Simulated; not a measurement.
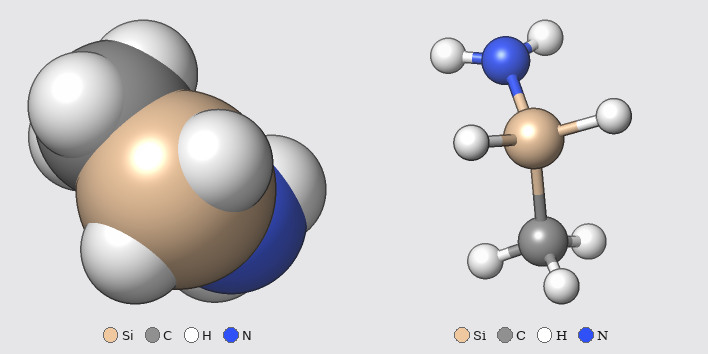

Two views of one molecule.

> Which formula does it have?

CH₇NSi, 10 atoms: 1 carbon, 7 hydrogen, 1 nitrogen and 1 silicon.

> What is the point group of this geometry?

Cs.

> Count the bonded pairs by element.

3 C–H, 2 N–H, 2 Si–H, 1 C–Si, 1 N–Si. Sticks follow a distance rule.

> How many sets of symmetry-equivalent atoms are there?

7: 1 Si, 1 C, 2 H, 1 N, 1 H, 2 H, 2 H.

More results for the same structure follow; atom numbers are the same in all pictures, views and colours differ. The geometry was computed by an optimisation with PBE0-D4/def2-TZVP.

## Vibrations

Harmonic vibrations computed with RKS PBE0-D4/def2-TZVP at a stationary point of the same level.

> How many vibrational modes are there, and where do they lie?

24 modes: 144, 175, 235, 327, 471, 660, 669, 749, 852, 894, 909, 933, 941, 1272, 1447, 1449, 1583, 2207, 2209, 3042, 3125, 3130, 3611, 3705 cm⁻¹.

## Charges

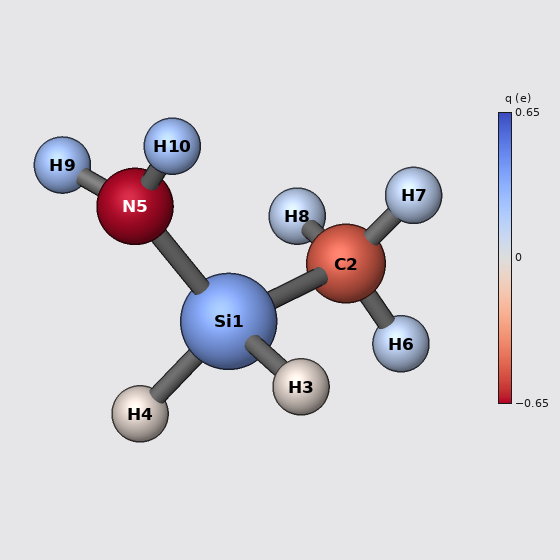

Atoms are coloured by their Mulliken charges. Method: RKS PBE0-D4/def2-TZVP.

> Which atom carries the highest charge (most positive or least negative)?

Si1 (0.35 e).

> And the lowest?

N5 (−0.64 e).

Give the Mulliken charges atom by atom.

```tsv
atom	value (e)
Si1	0.35
C2	−0.48
H3	−0.04
H4	−0.04
N5	−0.64
H6	0.13
H7	0.13
H8	0.13
H9	0.24
H10	0.24
```

## Dipole moment

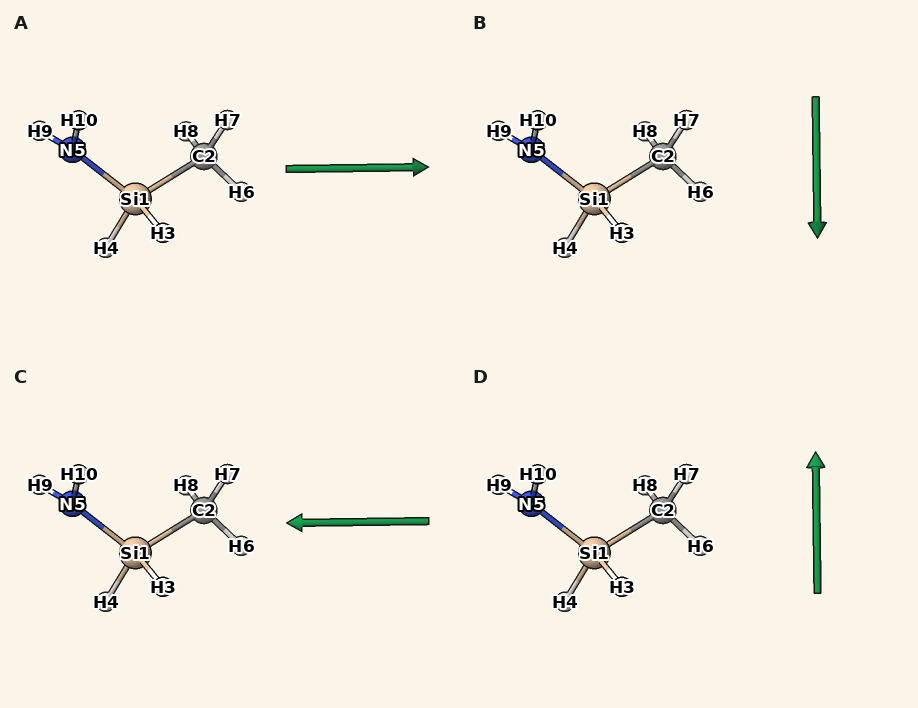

The same molecule four times, each with an arrow. Method: RKS PBE0-D4/def2-TZVP.

> Which arrow points along the dipole moment, from the negative to the positive end?

D. The dipole moment is 1.53 D; it points from the side of H3, H4 to the side of H7, H8 (the outermost atoms at the two ends).

Mulliken values depend strongly on the basis set and can even reverse the polarity of a bond.

Wall time of the runs with 10 atoms in the input: PBE0-D4/def2-TZVP relaxation, 2.9 s; PBE0-D4/def2-TZVP vibrational analysis, 30 s. They ran on 8 threads of Arm Neoverse V1. Launch command: `dft run in.yaml --threads 8 --pin off --events-out ev --progress --plain --max-ram 19148MiB`. Each time covers all that its run computed. The hosts were shared with other jobs. The program was a development build.
